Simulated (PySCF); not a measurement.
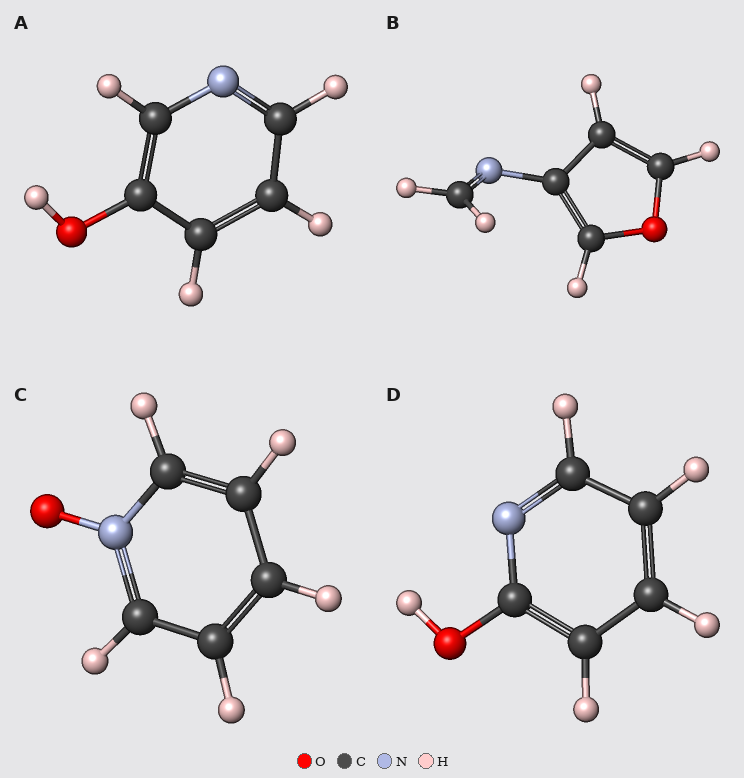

The picture comes from a calculation with PySCF.

```xyz
12
charge 0, multiplicity 1
O     2.0711    0.5606   -0.3363
C     0.8206    0.1165   -0.1113
C    -0.2602    0.9483   -0.4118
C    -1.5437    0.4729   -0.1726
C    -1.7070   -0.8094    0.3554
N    -0.6792   -1.6023    0.6418
C     0.5473   -1.1531    0.4152
H     2.7028   -0.1215   -0.0819
H    -0.0746    1.9426   -0.8233
H    -2.4149    1.0930   -0.3945
H    -2.7079   -1.2076    0.5529
H     1.3809   -1.8275    0.6598
```

### Which panel shows the molecule in this file?

A. The file holds C5H5NO, `Oc1cccnc1`.

Run times: 4 timed runs behind this (inputs of 12 atoms) took 27 to 35 s of wall time each, on one thread (processor not recorded).
